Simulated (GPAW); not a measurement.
BNH$_{3}$: calculation of the molecule and its ions

System: BNH$_{3}$, multiplicity 2.
Method: PBE/real-space grid, UKS, scalar-relativistic datasets (GPAW 26.7.0).

The geometry comes from this level: PBE0-D4/def2-TZVP.

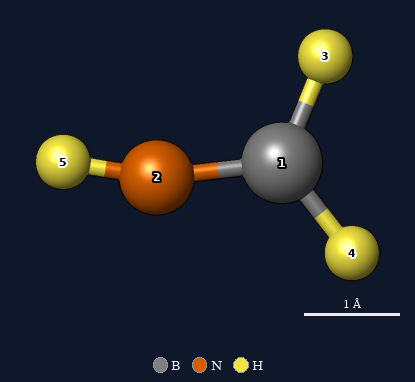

Fig. 1: The input geometry (ball-and-stick view, seen on its broad side; atoms are numbered from 1 in the order of the input). Bond lengths as drawn: B–H 1.20 to 1.21 Å, B–N 1.33 Å and H–N 1.00 Å.

**Input file (BH3N.py)**
```python
from ase.io import read
from gpaw import GPAW

molecule = read('BH3N.xyz')
molecule.center(vacuum=4.5)

energies = {}
for name, charge, unpaired in [('neutral', 0, 1), ('oxidised', 1, 0)]:
    molecule.set_initial_magnetic_moments([unpaired / len(molecule)] * len(molecule))
    calc = GPAW(mode='fd',
                xc='PBE',
                occupations={'name': 'fermi-dirac', 'width': 0.01, 'fixmagmom': unpaired > 0},
                symmetry='off',
                h=0.25,
                charge=charge,
                maxiter=100,
                txt=f'{name}.txt')
    molecule.calc = calc
    energies[name] = molecule.get_potential_energy()
    print(f'{name:10} {energies[name]:12.5f} eV')

ip = energies['oxidised'] - energies['neutral']
print(f'Vertical IP             {ip:.3f} eV')
```

**File BH3N.xyz**
```
5

B     -0.310800    -0.370100    -0.091600
N      0.531200     0.655200    -0.019800
H     -0.414800    -1.107400     0.862500
H     -0.964100    -0.573100    -1.081900
H      1.208400     1.321700     0.289300
```

Hardware: 1 thread of Arm Neoverse V1, 24 GiB of memory available, shared host.

Command:
```bash
python3 BH3N.py
```

**Log**
```
neutral       -23.76131 eV
oxidised      -13.47270 eV
Vertical IP             10.289 eV
```

**Summary**

| quantity | value |
| --- | --- |
| outcome | converged |
| ionisation energy | 10.29 eV |
| wall time | 19 s |
| peak memory | 0.39 GiB |

**Remarks**

On so coarse a grid the energy depends on the position of the molecule, which gives spurious forces.
